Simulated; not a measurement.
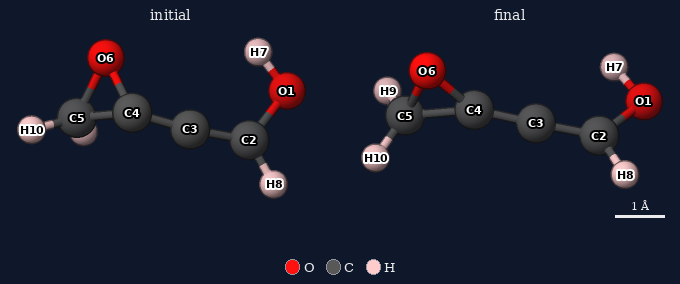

The structure of C$_{4}$H$_{4}$O$_{2}$ before (left) and after (right) a relaxation, at one scale.

Style: ball-and-stick. Shown at a tilt.

The run prepares the start of a later molecular dynamics calculation, from a guessed geometry.

All numbers below come from an electronic-structure code, RKS revPBE-D4/STO-3G. Settings: no spin polarisation; force threshold 0.02 eV/Å; at most 40 steps.

Summarise the run.

Answer. The largest move after the best rigid fit is that of H9, 1.13 Å. By element the largest moves are H 1.13 Å, O 0.82 Å, C 0.46 Å. Some distances before and after: C4–O6 1.323 → 1.447 Å, C5–O6 1.439 → 1.527 Å, C5–H9 1.026 → 1.115 Å, C4–C5 1.424 → 1.496 Å. Bond angles that change, for instance: C3–C4–C5 125.8° → 155.5°, C3–C4–O6 122.4° → 142.0°, H9–C5–H10 118.9° → 114.4°. After 11 accepted moves (14 points after the start) the energy has fallen by 3.563 eV. Largest force component: 6.8 eV/Å at the start, 0.017 eV/Å at the end. The line search rejected the trial steps at points 8, 11, 13 of the run, counted from 0. The run took 23 s on 1 thread of Arm Neoverse V1, on a shared host, peak memory 0.098 GiB.

Limits of the set-up: STO-3G is a minimal basis, so the numbers are rough.
